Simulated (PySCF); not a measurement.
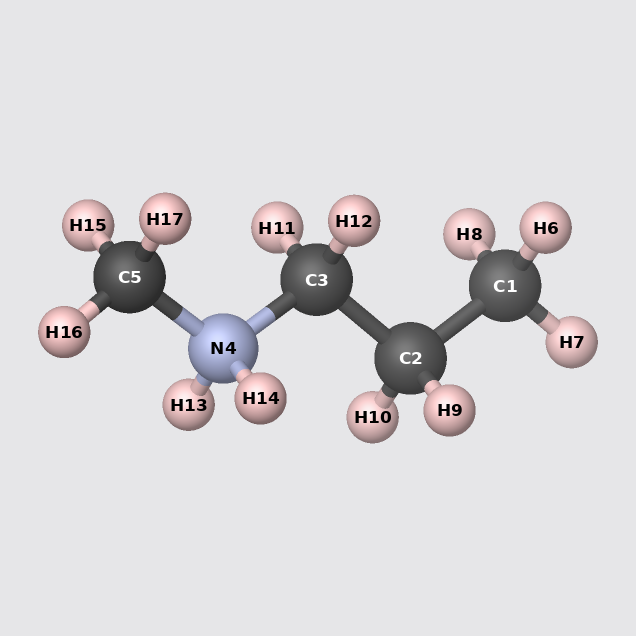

Charge +1, singlet. Computed geometry: GFN2-xTB optimisation. No frequency run is at hand to confirm it as a minimum. Method: delta-SCF UKS SCAN, pcX-2 on the ionised atom, pcseg-1 elsewhere, spin-free X2C (PySCF 2.14.0).

Give the core-electron binding energies (to vacuum) of C1 1s, C2 1s, C3 1s, N4 1s, C5 1s.

```csv
atom,level,binding energy (eV)
C1,1s,294.5
C2,1s,295.4
C3,1s,297.2
N4,1s,414.2
C5,1s,297.6
```

Time and hardware: the PySCF run behind this (17 atoms in its input) needed 58 s (wall time) on one thread of Arm Neoverse V1, with a peak memory of 0.75 GiB. The host was shared with other jobs, which can slow a run.
